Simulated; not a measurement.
# Electron bands of 1T-GeS₂ bilayer

1T-GeS₂ bilayer; a = 3.374 Å in the plane. These bands were taken from a PBE calculation with spin–orbit coupling by the program (a plane-wave cutoff of 420 eV and 12 × 12 × 1 k-points). Zero is the top of the valence band.

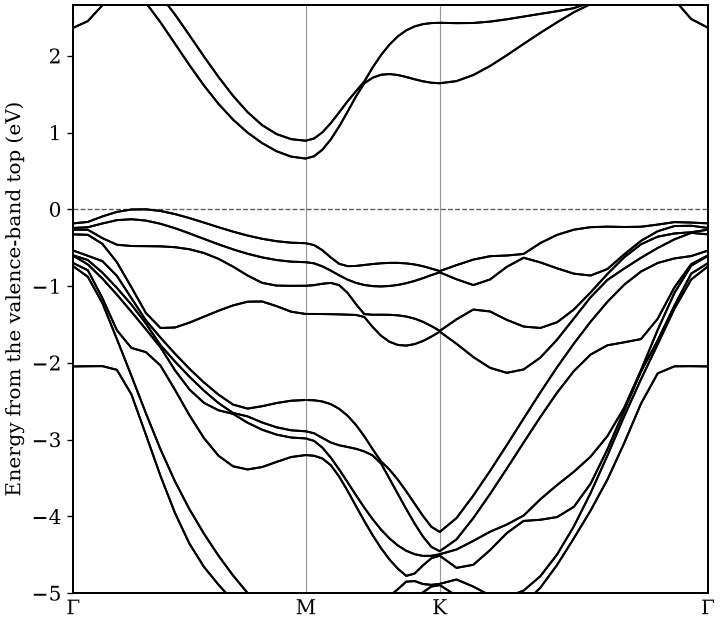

On the lines shown, the highest filled state is between Γ and M (about 31 % of the way from Γ), the lowest empty one at M. That makes an indirect gap of 0.66 eV. Vertical transitions start at 1.10 eV, at M. PBE as a rule gives too small a gap, so the measured one is probably larger.

| point | highest filled (eV) | lowest empty (eV) | difference (eV) |
| --- | --- | --- | --- |
| Γ | −0.18 | 2.36 | 2.55 |
| M | −0.44 | 0.66 | 1.10 |
| K | −0.80 | 1.64 | 2.45 |

The run (SCF and bands, PBE, spin-orbit, GeS2, 6 atoms, k-mesh 12×12×1, cutoff 420 eV) took 83 s on 4 threads of Arm Neoverse V2, shared host.
